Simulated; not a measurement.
# BaPbO₃/GaN/BaPbO₃, plane by plane

A film of GaN between BaPbO₃ on both sides, with empty space beyond the electrodes. The atoms were relaxed with PBE.

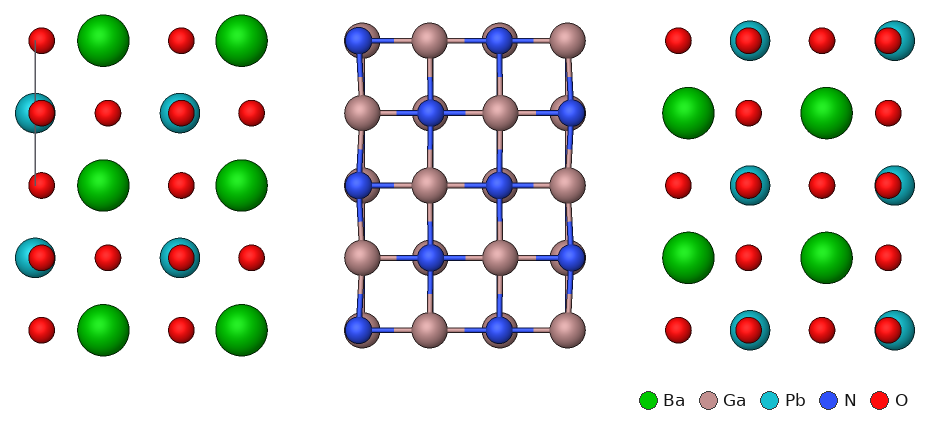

GaN has the rock-salt structure here. Left to right the picture shows four planes of BaPbO₃, four planes that hold Ga and N, and four planes of BaPbO₃. From its first to its last plane the GaN film measures 6.24 Å. On both sides the electrode's nearest plane stands 3.46 Å away. To share one net in the plane, the materials are stretched (+) or compressed (−) along the interface: GaN by +2.1 %.

```
plane         atoms  distance to the next (Å)
    1  2 O and 1 Pb                      1.99
    2  1 O and 1 Ba                      2.27
    3  2 O and 1 Pb                      1.98
    4  1 O and 1 Ba                      3.46
    5  2 N and 2 Ga                      2.08
    6  2 N and 2 Ga                      2.09
    7  2 N and 2 Ga                      2.08
    8  2 N and 2 Ga                      3.46
    9  1 O and 1 Ba                      1.98
   10  2 O and 1 Pb                      2.27
   11  1 O and 1 Ba                      1.99
   12  2 O and 1 Pb
```

The run (relaxation of atoms, PBE, BaGa2PbN2O3, 36 atoms, k-mesh 6×6×1, cutoff 420 eV) took 10 s on 1 × NVIDIA GB200 (shared by up to 2 runs) with 8 threads of Arm Neoverse V2, shared host.
